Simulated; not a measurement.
**W wire along [110], 9 atoms a period: bands along the axis**

Wanted: the relaxed geometry and the bands of the W wire along [110], 9 atoms a period.

Program: an electronic-structure code. Level of theory: DFT PBE, plane waves, PAW; relaxation of a wire's period; PAW set soft_1, in the first sound run; inputs show where later runs differ. Results are calculated unless marked as measured.

**1. Starting point**

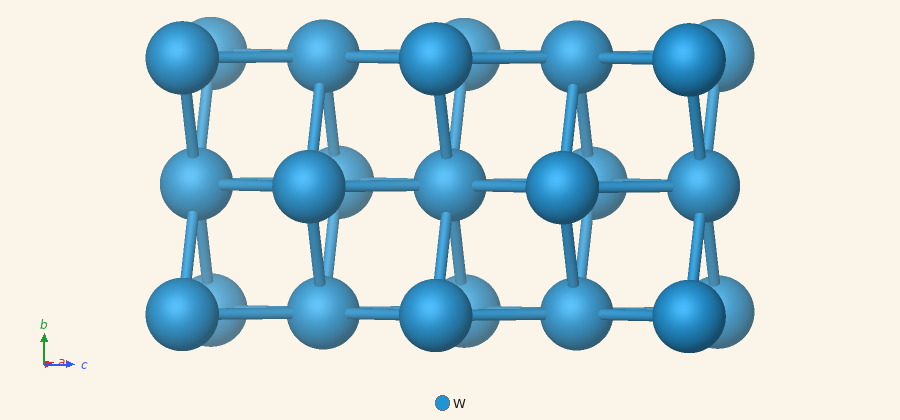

Start, viewed from the side, with the c axis across the page; tungsten blue. 1×1×2 cells are drawn. Some periodic images of atoms are drawn too.

The cell holds 9 atoms: 9 W. Cell: a = 9.970 Å, b = 11.283 Å, c = 4.483 Å, α = 90.0°, β = 90.0°, γ = 90.0°. Vacuum lies along a and b. The structure's axis is c.

**2. Relaxing the period**

Band widths follow the bond lengths, so the wire is relaxed first. The atoms and the third cell vector are free; the box across stays fixed as vacuum. A Fermi-Dirac smearing is set since the result may be a metal. The pressure printed is a third of the stress's trace over the whole box, vacuum included; only the stress along the axis is relaxed.

Input file input.yaml:

```yaml
crystal:
  lattice:
    - [9.97, 0.0, 0.0]
    - [0.0, 11.283, 0.0]
    - [0.0, 0.0, 4.4830569927]
  atoms:
    - { symbol: W, position: [0.341023069, 0.698666755, 0.0] }
    - { symbol: W, position: [0.5, 0.500002526, 0.0] }
    - { symbol: W, position: [0.658976931, 0.698666755, 0.0] }
    - { symbol: W, position: [0.341023069, 0.500002526, 0.5] }
    - { symbol: W, position: [0.5, 0.301338297, 0.5] }
    - { symbol: W, position: [0.5, 0.698666755, 0.5] }
    - { symbol: W, position: [0.658976931, 0.500002526, 0.5] }
    - { symbol: W, position: [0.341023069, 0.301338297, 0.0] }
    - { symbol: W, position: [0.658976931, 0.301338297, 0.0] }
kpoints:
  mp_grid: { grid: [1, 1, 18] }
scf:
  occupations: { method: fermi_dirac, width: 0.05 }
hamiltonian:
  xc: pbe
  pseudopotentials: { kind: paw, paw: { folder: soft_1 } }
relax:
  cell: { fix: [a, b, alpha, beta, gamma] }
  max_steps: 45
  f_tol: 0.03
```

Launch:

```
$ dft run input.yaml --threads 4 --pin off --max-ram 16384MiB --backend cpu --events-out ev --progress --plain --runs-dir out
```

Numbers of over 12 decimals in the logs are rounded to 6 here.

The log of the run:

```text
Engine: dft, x86_64-unknown-linux-gnu
Pseudopotentials: kind: paw
Pseudopotential: W, paw, valence charge 14, recommended cutoff 420 eV (normal), soft_1/W.paw
Functional definition: PBE
  parameter kappa = 0.804
  parameter beta = 0.066725
  exchange = pbe_x(kappa = kappa, mu = beta*pi^2/3)
  correlation = pbe_c(beta = beta)
Crystal: 9 atoms, lattice volume = 504.306 Å³
Basis set: ecut = 420 eV, 9851 PW (Γ), exchange–correlation on 144×160×60 points (8 copies of the dense FFT grid, shifted against one another)
Bands: 76, of which v1, the nominal top of the filled ones, is band 63 counted from 1 (62 counted from 0)
Symmetry: 8 space group operations
Space group: Pmmm (ITA 47), of the structure as read, at distance tolerance 8.0e-5 Å
k-points: 10 of 18
Non-local potential: W, projectors of the file, l = 0: 3, l = 1: 2, l = 2: 2, l = 3: 1
PAW form: soft (Blöchl's): semilocal exchange-correlation on the pseudo side does not see the compensation charge
PAW one-centre angular grid: W, 590 points (default); XC on 64 Gauss nodes
Initial density: superposition of atomic densities (neutral atoms: chi_scale 0, normalization atom)
Initial wavefunctions: pseudopotential atomic-orbital guess
Functional: x = pbe(κ = 0.804, μ = 0.219515), c = pbe(β = 0.066725)
SCF iter   1: F=—  HF=-93458.215786 eV  |F-HF|=—  |Δ(HF+E_count)|=         —  Δρ=4.74e-2  dr2=5.91e1  ethr=3.10e-3  ⟨swp⟩=9.6  Hψ=3300  notcnv=0
preconditioner: auto → LDOS  [metal: Δε(μ)=0.102 eV  Ē_g=3.963 eV  σ=0.050 eV  W_gap=0.46  n_scr=82 (ndim 8)  ℏωp=12.2 eV  f_vac=0.470  D(μ)=9.84/eV (n_scr^D=52)  β→1.0]
SCF iter   2: F=—  HF=-93467.596188 eV  |F-HF|=—  |Δ(HF+E_count)|=    9.38e0  Δρ=7.95e-2  dr2=2.29e2  ethr=3.10e-3  ⟨swp⟩=6.3  Hψ=2423  notcnv=0  defer=2  recentre
SCF iter   3: F=—  HF=-93450.394622 eV  |F-HF|=—  |Δ(HF+E_count)|=    1.72e1  Δρ=2.04e-2  dr2=1.22e1  ethr=3.10e-3  ⟨swp⟩=5.9  Hψ=2489  notcnv=0
SCF iter   4: F=—  HF=-93448.980474 eV  |F-HF|=—  |Δ(HF+E_count)|=    1.41e0  Δρ=5.26e-3  dr2=5.70e-1  ethr=3.10e-3  ⟨swp⟩=3.6  Hψ=1438  notcnv=0
SCF iter   5: F=—  HF=-93448.951246 eV  |F-HF|=—  |Δ(HF+E_count)|=   2.92e-2  Δρ=2.47e-3  dr2=6.02e-2  ethr=4.52e-4  ⟨swp⟩=3.2  Hψ=1204  notcnv=0
SCF iter   6: F=—  HF=-93448.948828 eV  |F-HF|=—  |Δ(HF+E_count)|=   2.42e-3  Δρ=8.42e-4  dr2=7.81e-3  ethr=4.78e-5  ⟨swp⟩=3.2  Hψ=1267  notcnv=0  defer=1
SCF iter   7: F=—  HF=-93448.949128 eV  |F-HF|=—  |Δ(HF+E_count)|=   2.99e-4  Δρ=2.60e-4  dr2=6.09e-4  ethr=6.20e-6  ⟨swp⟩=2.8  Hψ=1055  notcnv=0
SCF iter   8: F=—  HF=-93448.949236 eV  |F-HF|=—  |Δ(HF+E_count)|=   1.08e-4  Δρ=9.71e-5  dr2=1.18e-4  ethr=4.84e-7  ⟨swp⟩=2.3  Hψ=1056  notcnv=0
SCF iter   9: F=—  HF=-93448.949254 eV  |F-HF|=—  |Δ(HF+E_count)|=   1.87e-5  Δρ=2.46e-5  dr2=4.75e-6  ethr=9.40e-8  ⟨swp⟩=2.1  Hψ=1056  notcnv=0
SCF iter  10: F=—  HF=-93448.949100 eV  |F-HF|=—  |Δ(HF+E_count)|=   1.55e-4  Δρ=7.79e-6  dr2=5.93e-7  ethr=3.77e-9  ⟨swp⟩=2.9  Hψ=1109  notcnv=0
SCF iter  11: F=-93448.949100 eV  HF=-93448.949100 eV  |F-HF|=2.64e-8  |Δ(HF+E_count)|=   1.92e-7  Δρ=2.49e-6  dr2=4.48e-8  ethr=7.94e-11  ⟨swp⟩=6.5  Hψ=2890  notcnv=0
SCF 1 converged in 11 iterations: F = -93448.949100 eV  dr2 = 4.48e-8
  greatest PAW one-centre occupation: 0.999 electrons in one spin orbital (limit 2), on the W atom at site 1 (counted from 0), in its partial waves of l = 0
relax step   1: F+E_penalty+E_count = -93448.94910015 eV  Δ(F+E_penalty+E_count) = +0.000e0 eV  max|allowed force component| = 3.030e0 eV/Å  Δτ_max = 0.0000 Å  P = -9.443 GPa  Ω = 504.306 Å³  fix = [a, b, alpha, beta, gamma]  reactions: a -8.024, b -8.503 GPa  (11 SCF iters, dr2 threshold 1.00e-7 eV, accepted)
Crystal: 9 atoms, lattice volume = 489.479 Å³
Basis set: ecut = 420 eV, 9551 PW (Γ), exchange–correlation on 144×160×60 points (8 copies of the dense FFT grid, shifted against one another)
Initial density: handed on by an earlier stage of this run
Initial wavefunctions: those handed on with the density
SCF iter   1: F=—  HF=-93452.427474 eV  |F-HF|=—  |Δ(HF+E_count)|=         —  Δρ=1.89e-2  dr2=4.42e0  ethr=3.10e-3  ⟨swp⟩=11.2  Hψ=3596  notcnv=0
preconditioner: auto → LDOS  [metal: Δε(μ)=0.029 eV  Ē_g=3.884 eV  σ=0.050 eV  W_gap=0.15  n_scr=82 (ndim 8)  ℏωp=12.3 eV  f_vac=0.513  D(μ)=11.91/eV (n_scr^D=82)  β→1.0]
SCF iter   2: F=—  HF=-93452.442600 eV  |F-HF|=—  |Δ(HF+E_count)|=   1.51e-2  Δρ=1.43e-2  dr2=4.83e0  ethr=3.10e-3  ⟨swp⟩=3.7  Hψ=1395  notcnv=0  defer=2
SCF iter   3: F=—  HF=-93451.959286 eV  |F-HF|=—  |Δ(HF+E_count)|=   4.83e-1  Δρ=2.71e-3  dr2=1.06e-1  ethr=3.10e-3  ⟨swp⟩=2.7  Hψ=1191  notcnv=0  defer=2
SCF iter   4: F=—  HF=-93451.949172 eV  |F-HF|=—  |Δ(HF+E_count)|=   1.01e-2  Δρ=6.68e-4  dr2=2.98e-3  ethr=8.42e-5  ⟨swp⟩=3.2  Hψ=1370  notcnv=0
SCF iter   5: F=—  HF=-93451.949579 eV  |F-HF|=—  |Δ(HF+E_count)|=   4.07e-4  Δρ=2.26e-4  dr2=5.10e-4  ethr=2.37e-6  ⟨swp⟩=3.0  Hψ=1320  notcnv=0
SCF iter   6: F=—  HF=-93451.949560 eV  |F-HF|=—  |Δ(HF+E_count)|=   1.86e-5  Δρ=9.93e-5  dr2=1.38e-4  ethr=4.05e-7  ⟨swp⟩=2.2  Hψ=1045  notcnv=0
SCF iter   7: F=—  HF=-93451.949573 eV  |F-HF|=—  |Δ(HF+E_count)|=   1.22e-5  Δρ=3.57e-5  dr2=1.23e-5  ethr=1.09e-7  ⟨swp⟩=2.0  Hψ=1023  notcnv=0
SCF iter   8: F=—  HF=-93451.949575 eV  |F-HF|=—  |Δ(HF+E_count)|=   2.33e-6  Δρ=1.31e-5  dr2=1.88e-6  ethr=9.80e-9  ⟨swp⟩=2.5  Hψ=1186  notcnv=0
SCF iter   9: F=-93451.949575 eV  HF=-93451.949575 eV  |F-HF|=1.99e-8  |Δ(HF+E_count)|=   1.24e-7  Δρ=4.00e-6  dr2=1.16e-7  ethr=7.14e-10  ⟨swp⟩=5.3  Hψ=2626  notcnv=0
SCF 2 converged in 9 iterations: F = -93451.949575 eV  dr2 = 1.16e-7
relax step   2: F+E_penalty+E_count = -93451.94957499 eV  Δ(F+E_penalty+E_count) = -3.000e0 eV  max|allowed force component| = 9.294e-1 eV/Å  Δτ_max = 0.1950 Å  P = -1.930 GPa  Ω = 489.479 Å³  energy of the carried Pulay correction = +1.917e-3 eV  fix = [a, b, alpha, beta, gamma]  reactions: a -0.711, b -1.877 GPa  (9 SCF iters, dr2 threshold 9.00e-7 eV, accepted)
Crystal: 9 atoms, lattice volume = 473.268 Å³
Basis set: ecut = 420 eV, 9187 PW (Γ), exchange–correlation on 144×160×60 points (8 copies of the dense FFT grid, shifted against one another)
iter 1 solved again at ethr=8.66e-4 eV; its pass at ethr=3.10e-3 eV (dr2=1.09e0 eV) is discarded
SCF iter   1: F=—  HF=-93452.357216 eV  |F-HF|=—  |Δ(HF+E_count)|=         —  Δρ=1.19e-2  dr2=1.11e0  ethr=8.66e-4  ⟨swp⟩=1.5  Hψ=4561  notcnv=0
preconditioner: auto → LDOS  [metal: Δε(μ)=0.032 eV  Ē_g=3.948 eV  σ=0.050 eV  W_gap=0.16  n_scr=82 (ndim 8)  ℏωp=12.5 eV  f_vac=0.510  D(μ)=9.97/eV (n_scr^D=54)  β→1.0]
SCF iter   2: F=—  HF=-93452.325021 eV  |F-HF|=—  |Δ(HF+E_count)|=   3.22e-2  Δρ=6.78e-3  dr2=8.49e-1  ethr=8.66e-4  ⟨swp⟩=3.0  Hψ=1229  notcnv=0
SCF iter   3: F=—  HF=-93452.252096 eV  |F-HF|=—  |Δ(HF+E_count)|=   7.29e-2  Δρ=2.17e-3  dr2=6.49e-2  ethr=6.74e-4  ⟨swp⟩=2.4  Hψ=1245  notcnv=0  defer=2
SCF iter   4: F=—  HF=-93452.247287 eV  |F-HF|=—  |Δ(HF+E_count)|=   4.81e-3  Δρ=5.76e-4  dr2=2.56e-3  ethr=5.15e-5  ⟨swp⟩=2.2  Hψ=1125  notcnv=0  defer=2
SCF iter   5: F=—  HF=-93452.247171 eV  |F-HF|=—  |Δ(HF+E_count)|=   1.15e-4  Δρ=1.80e-4  dr2=3.92e-4  ethr=2.04e-6  ⟨swp⟩=3.0  Hψ=1185  notcnv=0  defer=2
SCF iter   6: F=—  HF=-93452.247096 eV  |F-HF|=—  |Δ(HF+E_count)|=   7.50e-5  Δρ=7.27e-5  dr2=6.44e-5  ethr=3.11e-7  ⟨swp⟩=2.2  Hψ=1051  notcnv=0  defer=2
SCF iter   7: F=—  HF=-93452.247108 eV  |F-HF|=—  |Δ(HF+E_count)|=   1.15e-5  Δρ=3.04e-5  dr2=2.07e-5  ethr=5.11e-8  ⟨swp⟩=3.1  Hψ=1357  notcnv=0  defer=2
SCF iter   8: F=—  HF=-93452.247108 eV  |F-HF|=—  |Δ(HF+E_count)|=   3.35e-7  Δρ=9.94e-6  dr2=9.98e-7  ethr=1.64e-8  ⟨swp⟩=2.0  Hψ=1031  notcnv=0  defer=2
SCF iter   9: F=-93452.247108 eV  HF=-93452.247108 eV  |F-HF|=1.01e-7  |Δ(HF+E_count)|=   2.12e-7  Δρ=4.14e-6  dr2=2.31e-7  ethr=7.14e-10  ⟨swp⟩=5.0  Hψ=2598  notcnv=0
SCF 3 converged in 9 iterations: F = -93452.247108 eV  dr2 = 2.31e-7
relax step   3: F+E_penalty+E_count = -93452.24710773 eV  Δ(F+E_penalty+E_count) = -2.975e-1 eV  max|allowed force component| = 6.121e-1 eV/Å  Δτ_max = 0.1328 Å  P = +1.010 GPa  Ω = 473.268 Å³  energy of the carried Pulay correction = +4.081e-3 eV  fix = [a, b, alpha, beta, gamma]  reactions: a +1.185, b +1.118 GPa  (9 SCF iters, dr2 threshold 9.00e-7 eV, accepted)
[...]
relax step   4: F+E_penalty+E_count = -93452.30814548 eV  Δ(F+E_penalty+E_count) = -6.104e-2 eV  max|allowed force component| = 1.967e-2 eV/Å  Δτ_max = 0.0416 Å  P = -0.146 GPa  Ω = 472.345 Å³  energy of the carried Pulay correction = +4.206e-3 eV  fix = [a, b, alpha, beta, gamma]  reactions: a +0.017, b -0.182 GPa  (8 SCF iters, dr2 threshold 9.00e-7 eV, accepted)
[...]
relax step   5: F+E_penalty+E_count = -93452.30938503 eV  Δ(F+E_penalty+E_count) = -1.240e-3 eV  max|allowed force component| = 2.529e-2 eV/Å  Δτ_max = 0.0058 Å  P = -0.022 GPa  Ω = 471.018 Å³  energy of the carried Pulay correction = +4.386e-3 eV  fix = [a, b, alpha, beta, gamma]  reactions: a +0.058, b -0.079 GPa  (6 SCF iters, dr2 threshold 1.84e-7 eV, accepted)
[...]
relax step   6: F+E_penalty+E_count = -93452.30554236 eV  Δ(F+E_penalty+E_count) = +3.843e-3 eV  max|allowed force component| = 2.570e-2 eV/Å  Δτ_max = 0.0000 Å  P = -0.023 GPa  Ω = 471.018 Å³  fix = [a, b, alpha, beta, gamma]  reactions: a +0.060, b -0.078 GPa  stress off target by 5.30e-2 GPa on what of the cell is left free  SCF on the basis re-selected at this cell (its energy is not comparable with the rows above)  (7 SCF iters)
[...]
relax step   7: F+E_penalty+E_count = -93452.30565853 eV  Δ(F+E_penalty+E_count) = -1.162e-4 eV  max|allowed force component| = 2.244e-2 eV/Å  Δτ_max = 0.0053 Å  P = -0.020 GPa  Ω = 470.425 Å³  energy of the carried Pulay correction = +9.878e-5 eV  fix = [a, b, alpha, beta, gamma]  reactions: a +0.087, b -0.195 GPa  (8 SCF iters, dr2 threshold 7.01e-9 eV, accepted)
iter 1 solved again at ethr=1.40e-6 eV; its pass at ethr=3.10e-3 eV (dr2=1.76e-3 eV) is discarded
SCF iter   1: F=—  HF=-93452.305381 eV  |F-HF|=—  |Δ(HF+E_count)|=         —  Δρ=3.31e-6  dr2=2.40e-8  ethr=1.40e-6  ⟨swp⟩=4.6  Hψ=5432  notcnv=0
eigensolver tolerance schedule: the retry pair's looser diagonalisation over-reported the residual by 73310.41 of it (diagonalisation noise at an unbounded share of the residual, at the tolerance the schedule requests for it); recorded, not acted on — ethr = c·dr2/N_el stays at c = 1.0e-1
preconditioner: auto → LDOS  [metal: Δε(μ)=0.013 eV  Ē_g=3.853 eV  σ=0.050 eV  W_gap=0.06  n_scr=82 (ndim 8)  ℏωp=12.6 eV  f_vac=0.503  D(μ)=10.35/eV (n_scr^D=70)  β→1.0]
SCF iter   2: F=—  HF=-93452.305534 eV  |F-HF|=—  |Δ(HF+E_count)|=   1.53e-4  Δρ=3.72e-6  dr2=5.11e-8  ethr=1.91e-11  ⟨swp⟩=5.2  Hψ=2721  notcnv=0
SCF iter   3: F=—  HF=-93452.305534 eV  |F-HF|=—  |Δ(HF+E_count)|=   1.22e-8  Δρ=1.56e-6  dr2=4.86e-9  ethr=1.91e-11  ⟨swp⟩=2.0  Hψ=1313  notcnv=0
SCF iter   4: F=—  HF=-93452.305534 eV  |F-HF|=—  |Δ(HF+E_count)|=  1.89e-10  Δρ=7.24e-7  dr2=2.46e-9  ethr=3.86e-12  ⟨swp⟩=2.2  Hψ=1104  notcnv=0
SCF iter   5: F=—  HF=-93452.305534 eV  |F-HF|=—  |Δ(HF+E_count)|=  1.16e-10  Δρ=2.01e-7  dr2=5.07e-10  ethr=1.95e-12  ⟨swp⟩=2.7  Hψ=1117  notcnv=0
SCF iter   6: F=-93452.305534 eV  HF=-93452.305534 eV  |F-HF|=1.46e-11  |Δ(HF+E_count)|=  5.82e-11  Δρ=7.35e-8  dr2=3.97e-11  ethr=1.00e-12  ⟨swp⟩=4.0  Hψ=3127  notcnv=0
SCF 8 converged in 6 iterations: F = -93452.305534 eV  dr2 = 3.97e-11
relax step   8: F+E_penalty+E_count = -93452.30553430 eV  Δ(F+E_penalty+E_count) = +1.242e-4 eV  max|allowed force component| = 2.242e-2 eV/Å  Δτ_max = 0.0000 Å  P = -0.020 GPa  Ω = 470.425 Å³  fix = [a, b, alpha, beta, gamma]  reactions: a +0.087, b -0.195 GPa  stress off target by 4.70e-2 GPa on what of the cell is left free  SCF on the basis re-selected at this cell (its energy is not comparable with the rows above)  (6 SCF iters)
basis re-selected at this cell: Δ(F+E_penalty+E_count) = +1.242e-4 eV, ΔP = -0.000 GPa vs the last step (what re-selecting the basis moved, of the pressure what is left beyond the Pulay correction that the steps carried, after the strain that the cell walked since its last selection, with what the two solves' SCF thresholds leave and, on support functions, any second-order correction that the steps lacked; it is no m [...]
SCF converged after 6 iterations
Free energy (F): -93452.305534 eV
Harris-Foulkes:  -93452.305534 eV  (|F-HF|=1.46e-11)
Internal energy: -93452.220977 eV  (E = F + TS)
E sigma→0 (E₀):  -93452.263256 eV
Entropy (-TS):   -0.084557 eV (-9.395 meV/atom)
Fermi energy:    4.150830 eV
--- Per-component energies (eV) ---
  E_band       = -3034.952818
  E_kinetic    = 3791.213822
  E_local      = -39612.647071  (includes V_loc(G=0)·N_el)
  E_nonlocal   = -217.190726
  E_hartree    = 18264.234554
  E_xc         = -2391.733113
  E_vxc        = -2058.054665  (∫ρ·V_xc dr)
  E_paw        = -77203.396453  (= ΣΔE_a)
  E_vpaw       = -1466.744552  (= ΣTr[D̂ρ^β])
  E_aug_tail   = 0.001374  (compensation charges beyond the density's cutoff)
  E_ewald      = 3917.296637
  E_smearing   = -0.084557  (= −TS)
  E_closure    = -0.000000  (closes the sum)
  Σ components = -93452.305534   (vs F -93452.305534, Δ=0.00e0)
--- Forces (eV/Å), atoms counted from 1 ---
  atom   1  W     -0.00697996    -0.00756106    -0.00000000
  atom   2  W      0.00000000     0.00000000     0.00000000
  atom   3  W      0.00697996    -0.00756106     0.00000000
  atom   4  W     -0.00873680     0.00000000    -0.00000000
  atom   5  W     -0.00000000     0.02242433     0.00000000
  atom   6  W      0.00000000    -0.02242433    -0.00000000
  atom   7  W      0.00873680    -0.00000000     0.00000000
  atom   8  W     -0.00697996     0.00756106    -0.00000000
  atom   9  W      0.00697996     0.00756106     0.00000000
  max |Σ_I F_I| component: 2.60e-18 eV/Å
--- Stress (GPa, compression-positive) ---
        0.087108       0.000000       0.000000
        0.000000      -0.195436      -0.000000
        0.000000      -0.000000       0.047001
  P = ⅓ Tr σ = -0.0204 GPa (-0.204 kbar)
--- Relaxed structure (6 steps of the walk, 6 accepted, 2 SCFs on fresh bases) ---
  F+E_penalty+E_count = -93452.30553430 eV   max|allowed force component| = 2.242e-2 eV/Å   (the final SCF, on the basis selected at the relaxed cell)
  cell:  # Å, volume = 470.4248 Å³
    - [9.97, 0, 0]
    - [0, 11.283, 0]
    - [0, 0, 4.181869]
  atoms:
    - { symbol: W, position: [0.349457, 0.678146, -1.0411744986857662e-18] }
    - { symbol: W, position: [0.5, 0.500002526, 0] }
    - { symbol: W, position: [0.650543, 0.678146, 1.0411744986857685e-18] }
    - { symbol: W, position: [0.343397, 0.500002526, 0.5] }
    - { symbol: W, position: [0.5, 0.303627, 0.5] }
    - { symbol: W, position: [0.5, 0.696378, 0.5] }
    - { symbol: W, position: [0.656603, 0.500002526, 0.5] }
    - { symbol: W, position: [0.349457, 0.321859, -1.0411744986857685e-18] }
    - { symbol: W, position: [0.650543, 0.321859, 1.0411744986857664e-18] }
```

Elapsed: 35 s, on 4 threads of Intel Xeon Platinum 8488C (Sapphire Rapids), shared host; peak memory 1.3 GiB.

(Continued in part 2 of 2.)

[Logs are printed without paths, hosts, clocks, repeated set-up lines and the standing remarks that a program may print on its own settings, such as how far it seeks lower states.]

[Hosts, paths, dates, database ids (printed as entryN), source tags and the programs' standing remarks are cut or masked in the printed files.]
